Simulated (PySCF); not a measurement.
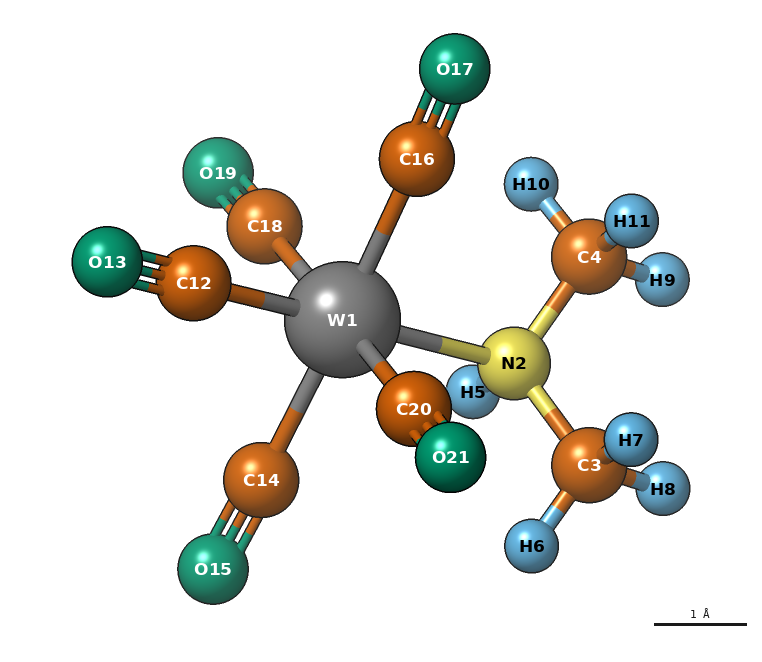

Atoms carry their numbers in the input. Charge 0, singlet. The computed structure is the end point of a PBE0-D3(BJ)/def2-SVP optimisation. No frequency run is at hand to confirm it as a minimum.

Estimate the angles W1–C18–O19, W1–C20–O21, N2–W1–C12, N2–W1–C14, N2–W1–C16, N2–W1–C18, N2–C3–H7, N2–C3–H8, N2–C4–H9, C3–N2–H5, C12–W1–C14, C14–W1–C16.

| angle | degrees |
| --- | --- |
| W1–C18–O19 | 177.7 |
| W1–C20–O21 | 177.8 |
| N2–W1–C12 | 178.0 |
| N2–W1–C14 | 90.0 |
| N2–W1–C16 | 93.1 |
| N2–W1–C18 | 89.7 |
| N2–C3–H7 | 109.3 |
| N2–C3–H8 | 111.8 |
| N2–C4–H9 | 111.8 |
| C3–N2–H5 | 107.3 |
| C12–W1–C14 | 88.8 |
| C14–W1–C16 | 176.8 |

The PBE0-D3(BJ)/def2-SVP geometry optimisation behind this (21 atoms in its input) took 3 min (wall time) on 2 threads of AMD EPYC 7R43, with a peak memory of 1.6 GiB. The host was shared, so the time is rough.
